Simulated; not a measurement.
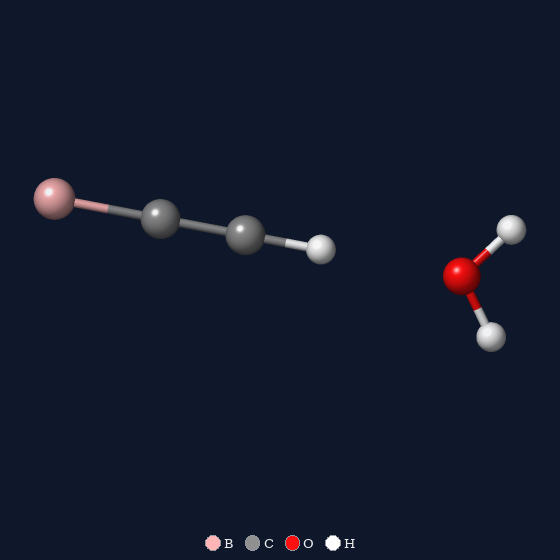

The computed structure is the end point of a PBE0-D4/def2-TZVP optimisation. No frequency run is at hand to confirm it as a minimum. Method: RKS PBE0-D4/def2-TZVPP.

> Give the HOMO–LUMO gap at this level.

3.90 eV.

> Estimate the HOMO energy (Kohn–Sham orbital).

−6.20 eV.

> Estimate the dispersion correction.

−6.6 kJ/mol.

Timing: a run of the PBE0-D4/def2-TZVPP calculation behind this (7 atoms in its input) needed 2.1 s (wall time) on 2 threads of Arm Neoverse V1. The host was shared, so the time is rough. The program was a development build.
